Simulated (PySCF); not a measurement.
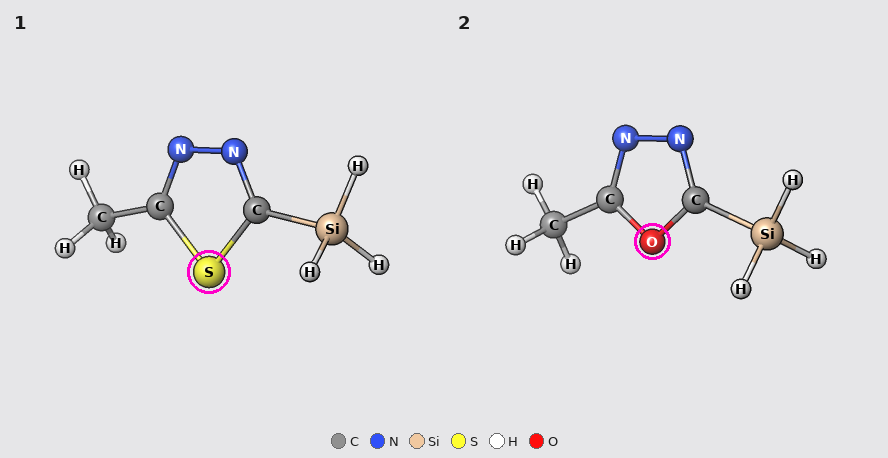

2 molecules with one skeleton, seen from the same side and at one scale; the atom that differs is circled. Each species is neutral and a spin singlet. Computed geometries: GFN2-xTB optimisations, one conformation each. Properties computed with PySCF 2.14.0.

One atom differs, called X below: S in panel 1, O in panel 2. Their formulas are C3H6N2SSi (`Cc1nnc([SiH3])s1`), C3H6N2OSi (`Cc1nnc([SiH3])o1`).

**In which is the mean length of X–C larger (GFN2-xTB)?**

In panel 1 (X = S).

**In which is the angle C–X–C larger (GFN2-xTB)?**

In panel 2 (X = O).

Give the values. With GFN2-xTB: mean length of X–C (Å), angle C–X–C (°). With PBE0/pcSseg-1: dipole moment (D), HOMO energy (Kohn–Sham orbital) (eV), HOMO–LUMO gap (eV), Hirshfeld charge of X (e), mean GIAO shielding of the 2 C atoms bonded to X (ppm).

```
                                              quantity  1 (S)  2 (O)   2 − 1
                                mean length of X–C (Å)  1.759  1.355  −0.404
                                       angle C–X–C (°)   85.9  103.0   +17.1
                                     dipole moment (D)   2.89   3.36   +0.47
                  HOMO energy (Kohn–Sham orbital) (eV)  −7.53  −7.87   −0.34
                                    HOMO–LUMO gap (eV)   6.17   7.14   +0.97
                             Hirshfeld charge of X (e)   0.08  −0.07   −0.15
mean GIAO shielding of the 2 C atoms bonded to X (ppm)   17.0   16.2    −0.8
```

The geometry is semi-empirical. Around Si such bond lengths and angles can be off by a tenth of an ångström or more and by several degrees, and values that hang on the shape move with them.

Cost: of two timed runs behind this (PBE0/pcSseg-1 NMR shielding; inputs of 13 atoms), the shorter took 51 s of wall time and the longer 52 s, on one thread (processor not recorded).
